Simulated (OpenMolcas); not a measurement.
**MgH (SMILES [MgH]): a chain of runs**

Wanted: a series of 9 runs (ROHF/pcseg-0, CASSCF(3,5)/pcseg-0, CASPT2(3,5)/pcseg-0, CASPT2[IPEA 0](3,5)/pcseg-0, SC-NEVPT2(3,5)/pcseg-0, PC-NEVPT2(3,5)/pcseg-0, MC-PDFT[tPBE](3,5)/pcseg-0, MRCI(3,5)/pcseg-0, and more) of MgH. 

The calculation is run with OpenMolcas 26.06.

1 further run of the same task is left out (set aside as unsound or not needed).

## Step 1: The structure to begin with

MgH: 2 atoms, total charge 0, spin state doublet. SMILES: `[MgH]`. The Mg1–H2 distance was set to 4.358 Å, away from the relaxed value.

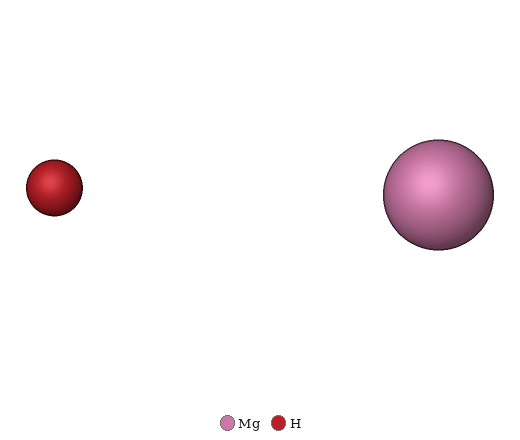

The structure, seen from a chosen angle (magnesium pink, hydrogen red).

## Step 2: A single-point energy at ROHF/pcseg-0 (run 1)

Contents of step1.inp:

```
&GATEWAY
  BASLIB = $CurrDir
  COORD
  2
  bohr
  Mg    -5.61376971     1.84308768    -2.91561875
  H      1.40344290    -0.46077192     0.72890516
  BASIS = pcseg-0
  GROUP = NoSym

&SEWARD

&SCF
  UHF
  SPIN = 2
  PRORBITALS = 1 1

&RASSCF
  FILEORB = $Project.UnaOrb
  SPIN = 2
  NACTEL = 1 0 0
  INACTIVE = 6
  RAS2 = 1
  OUTORBITALS = Canonical
  ORBLISTING = Nothing
```

The basis set pcseg-0 is read from a file made from the Basis Set Exchange's data (not shown).

Command:

```sh
$ export MOLCAS_MEM=1860
$ pymolcas step1.inp > step1.log
```

What it wrote (excerpt; [...] marks lines left out):

```text
--- Start Module: gateway ---
[...]
--- Stop Module: gateway /rc=_RC_ALL_IS_WELL_ ---
[...]
      Basis functions           12
[...]
--- Start Module: scf ---
[...]
       Convergence after  11 Iterations
[...]
::    Total SCF energy                               -199.8371678667
[...]
      Total spin, S                                     0.5000435553
[...]
--- Stop Module: scf /rc=_RC_ALL_IS_WELL_ ---
--- Start Module: rasscf ---
[...]
      Number of active orbitals                  1
[...]
      Spin quantum number                      0.5
[...]
      Active orbitals                            1
[...]
      Number of CSFs                             1
[...]
      Number of root(s) required                 1
[...]
      Convergence after  7 iterations
[...]
      printout of CI-coefficients larger than  0.05 for root  1
      energy=    -199.837152
      conf/sym  1     Coeff  Weight
             1  u   1.00000 1.00000
      Natural orbitals and occupation numbers for root  1
      sym 1:   1.000000
      ************************************************************************************************************************
      *                                                    Final results                                                     *
[...]
::    RASSCF root number  1 Total energy:   -199.83715250
[...]
      Total electronic charge=   13.000000
      Total            charge=   -0.000000
[...]
      Dipole Moment (debye):
      Origin of the operator (angstrom)=   -2.8209    0.9262   -1.4651
                   X=  1.8758E-02               Y= -6.1586E-03               Z=  9.7424E-03           Total=  2.2016E-02
      Quadrupole Moment (debye*angstrom):
[...]
--- Stop Module: rasscf /rc=_RC_ALL_IS_WELL_ ---
[...]
```

It took 1.4 s on 1 thread of Intel Xeon 6975P-C (Granite Rapids), shared host; peak memory 0.37 GiB.

## Step 3: The energy at CASSCF(3,5)/pcseg-0 (run 2)

Contents of step2.inp:

```
* HMg CASSCF

&GATEWAY
  BasLib=$CurrDir
  Coord
  2
  bohr
  Mg    -5.61376971     1.84308768    -2.91561875
  H      1.40344290    -0.46077192     0.72890516
  Basis=pcseg-0
  Group=NoSym

&SEWARD

&RASSCF
  FileOrb=$CurrDir/step1.RasOrb
  Spin=2
  Nactel=3 0 0
  Inactive=5
  Ras2=5
  OrbListing=Nothing
```

The basis set pcseg-0 is read from a file made from the Basis Set Exchange's data (not shown).

Command:

```sh
$ export MOLCAS_MEM=1860
$ pymolcas step2.inp > step2.log
```

What it wrote (excerpt; [...] marks lines left out):

```text
--- Start Module: gateway ---
[...]
--- Stop Module: gateway /rc=_RC_ALL_IS_WELL_ ---
--- Start Module: seward ---
[...]
      Basis functions           12
--- Stop Module: seward /rc=_RC_ALL_IS_WELL_ ---
--- Start Module: rasscf ---
[...]
      Number of active orbitals                  5
[...]
      Spin quantum number                      0.5
[...]
      Active orbitals                            5
[...]
      Number of CSFs                            40
[...]
      Number of root(s) required                 1
[...]
      Convergence after 17 iterations
[...]
      printout of CI-coefficients larger than  0.05 for root  1
      energy=    -199.862395
      conf/sym  11111     Coeff  Weight
             1  2u000  -0.97602 0.95261
             8  0u200  -0.12544 0.01573
            31  0u020  -0.12539 0.01572
            34  0u002  -0.12539 0.01572
      Natural orbitals and occupation numbers for root  1
      sym 1:   1.905373   0.999935   0.031616   0.031538   0.031538
      ************************************************************************************************************************
      *                                                    Final results                                                     *
[...]
::    RASSCF root number  1 Total energy:   -199.86239543
[...]
      Total electronic charge=   13.000000
      Total            charge=   -0.000000
[...]
      Dipole Moment (debye):
      Origin of the operator (angstrom)=   -2.8209    0.9262   -1.4651
                   X=  1.4956E-02               Y= -4.9102E-03               Z=  7.7676E-03           Total=  1.7553E-02
      Quadrupole Moment (debye*angstrom):
[...]
--- Stop Module: rasscf /rc=_RC_ALL_IS_WELL_ ---
[...]
```

Run time: 1.2 s. Hardware: 1 thread of Intel Xeon 6975P-C (Granite Rapids), shared host; peak memory 0.37 GiB.

Runs 3 to 4 aren't shown in full; the table further down has their settings and results.

## Step 4: A single-point energy at SC-NEVPT2(3,5)/pcseg-0 (run 5)

Contents of step5.inp:

```
&gateway
 baslib=$CurrDir
 coord
 2
 bohr
 Mg    -5.61376971     1.84308768    -2.91561875
 H      1.40344290    -0.46077192     0.72890516
 basis=pcseg-0
 group=NoSym

&seward

&rasscf
 fileorb=$CurrDir/step2.RasOrb
 spin=2
 nactel=3 0 0
 inactive=5
 ras2=5
 orblisting=Nothing

&caspt2
 sc-nevpt2
 frozen=1
```

The basis set pcseg-0 is read from a file made from the Basis Set Exchange's data (not shown).

Command:

```sh
$ export MOLCAS_MEM=1860
$ pymolcas step5.inp > step5.log
```

What it wrote (excerpt; [...] marks lines left out):

```text
--- Start Module: gateway ---
[...]
--- Stop Module: gateway /rc=_RC_ALL_IS_WELL_ ---
[...]
      Basis functions           12
[...]
--- Start Module: rasscf ---
[...]
      Number of active orbitals                  5
[...]
      Spin quantum number                      0.5
[...]
      Active orbitals                            5
[...]
      Number of CSFs                            40
[...]
      Number of root(s) required                 1
[...]
      Convergence after  4 iterations
[...]
      printout of CI-coefficients larger than  0.05 for root  1
      energy=    -199.862395
      conf/sym  11111     Coeff  Weight
             1  2u000  -0.97602 0.95261
             8  0u200  -0.12544 0.01573
            31  0u020  -0.12539 0.01572
            34  0u002  -0.12539 0.01572
      Natural orbitals and occupation numbers for root  1
      sym 1:   1.905373   0.999935   0.031616   0.031538   0.031538
      ************************************************************************************************************************
      *                                                    Final results                                                     *
[...]
::    RASSCF root number  1 Total energy:   -199.86239543
[...]
      Total electronic charge=   13.000000
      Total            charge=   -0.000000
[...]
      Dipole Moment (debye):
      Origin of the operator (angstrom)=   -2.8209    0.9262   -1.4651
                   X=  1.4955E-02               Y= -4.9101E-03               Z=  7.7674E-03           Total=  1.7553E-02
      Quadrupole Moment (debye*angstrom):
[...]
--- Stop Module: rasscf /rc=_RC_ALL_IS_WELL_ ---
--- Start Module: caspt2 ---
[...]
 ###    WARNING: User changed nr of frozen orbitals.                         ###
 ###############################################################################
[...]
      E2 (Variational):          -0.0034610084
[...]
      E2 (Variational):          -0.0034605593
      Total energy:            -199.8658559922
[...]
      Reference weight:           0.99892
[...]
::    SC-NEVPT2 Root  1     Total energy:   -199.86585599
[...]
--- Stop Module: caspt2 /rc=_RC_ALL_IS_WELL_ ---
[...]
```

Run time: 1.2 s. Hardware: 1 thread of Intel Xeon 6975P-C (Granite Rapids), shared host; peak memory 0.37 GiB.

Runs 6 to 8 aren't shown in full; the table further down has their settings and results.

## Step 5: A single-point energy at MRACPF(3,5)/pcseg-0 (run 9)

Contents of step9.inp:

```
&GATEWAY
 BasLib
 $CurrDir
 Coord
 2
 bohr
 Mg    -5.61376971     1.84308768    -2.91561875
 H      1.40344290    -0.46077192     0.72890516
 Basis
 pcseg-0
 Group
 NoSym

&SEWARD

&RASSCF
 FileOrb
 $CurrDir/step2.RasOrb
 Spin
 2
 Nactel
 3 0 0
 Inactive
 5
 Ras2
 5
 OrbListing
 Nothing

&MOTRA
 LumOrb
 Frozen
 1

&GUGA
 Electrons
 11
 Spin
 2
 Inactive
 4
 Active
 5
 CIAll
 1

&MRCI
 ACPF
```

The basis set pcseg-0 is read from a file made from the Basis Set Exchange's data (not shown).

Command:

```sh
$ export MOLCAS_MEM=1860
$ pymolcas step9.inp > step9.log
```

What it wrote (excerpt; [...] marks lines left out):

```text
--- Start Module: gateway ---
[...]
--- Stop Module: gateway /rc=_RC_ALL_IS_WELL_ ---
[...]
      Basis functions           12
[...]
      Number of active orbitals                  5
[...]
      Spin quantum number                      0.5
[...]
      Active orbitals                            5
[...]
      Number of CSFs                            40
[...]
      Number of root(s) required                 1
[...]
      Convergence after  4 iterations
[...]
      printout of CI-coefficients larger than  0.05 for root  1
      energy=    -199.862395
      conf/sym  11111     Coeff  Weight
             1  2u000  -0.97602 0.95261
             8  0u200  -0.12544 0.01573
            31  0u020  -0.12539 0.01572
            34  0u002  -0.12539 0.01572
      Natural orbitals and occupation numbers for root  1
      sym 1:   1.905373   0.999935   0.031616   0.031538   0.031538
      ************************************************************************************************************************
      *                                                    Final results                                                     *
[...]
::    RASSCF root number  1 Total energy:   -199.86239543
[...]
      Dipole Moment (debye):
      Origin of the operator (angstrom)=   -2.8209    0.9262   -1.4651
                   X=  1.4955E-02               Y= -4.9101E-03               Z=  7.7674E-03           Total=  1.7553E-02
      Quadrupole Moment (debye*angstrom):
[...]
      *** WARNING: Default frozen orbitals is overwritten by user input.
      *** Default values:   2
[...]
--- Start Module: guga ---
[...]
--- Stop Module: guga /rc=_RC_ALL_IS_WELL_ ---
--- Start Module: mrci ---
[...]
       USE THE DEFAULT ACPF G-VALUE GFAC=  0.18181818181818182
[...]
    MR ACPF CALCULATION.
[...]
            REFERENCE CI ENERGY:  -199.86239543
[...]
        ACPF CORRELATION ENERGY:    -0.00416887
                    ACPF ENERGY:  -199.86656430
[...]
      Total electronic charge=   13.000000
      Total            charge=   -0.000000
[...]
  ACPF State   1     Total energy:   -199.86656430
[...]
--- Stop Module: mrci /rc=_RC_ALL_IS_WELL_ ---
[...]
```

Wall time 1.8 s (1 thread of Intel Xeon 6975P-C (Granite Rapids), shared host); peak memory 0.37 GiB.

## Step 6: Overview of the runs

```tsv
run	level	active rule	inactive	energy (Eh)	dipole moment (D) of the reference	wall time
1	ROHF/pcseg-0	–	–	-199.837153	0.02	1.4 s
2	CASSCF(3,5)/pcseg-0	full valence	5	-199.862395	0.02	1.2 s
3	CASPT2(3,5)/pcseg-0	full valence	5	-199.866147	0.02	1.1 s
4	CASPT2[IPEA 0](3,5)/pcseg-0	full valence	5	-199.866242	0.02	1.2 s
5	SC-NEVPT2(3,5)/pcseg-0	full valence	5	-199.865856	0.02	1.2 s
6	PC-NEVPT2(3,5)/pcseg-0	full valence	5	-199.865856	0.02	1.1 s
7	MC-PDFT[tPBE](3,5)/pcseg-0	full valence	5	-200.200777	0.02	1.2 s
8	MRCI(3,5)/pcseg-0	full valence	5	-199.866555	0.02	1.8 s
9	MRACPF(3,5)/pcseg-0	full valence	5	-199.866564	0.02	1.8 s
```

## Step 7: Results

| quantity | value |
| --- | --- |
| run 9, MRACPF(3,5)/pcseg-0: total energy | -199.86656 Eh |
| run 9, MRACPF(3,5)/pcseg-0: dipole moment (CASSCF density) | 0.02 D |

In words: Below the ROHF energy at the same shape and in the same basis (pcseg-0): CASSCF(3,5) -25.2 mEh; CASPT2(3,5) -29.0 mEh; CASPT2[IPEA 0](3,5) -29.1 mEh; SC-NEVPT2(3,5) -28.7 mEh; PC-NEVPT2(3,5) -28.7 mEh; MRCI(3,5) -29.4 mEh. Active-space methods hold only the correlation inside their space unless a perturbation or CI step follows. All runs together took 12 s, the longest 1.8 s.
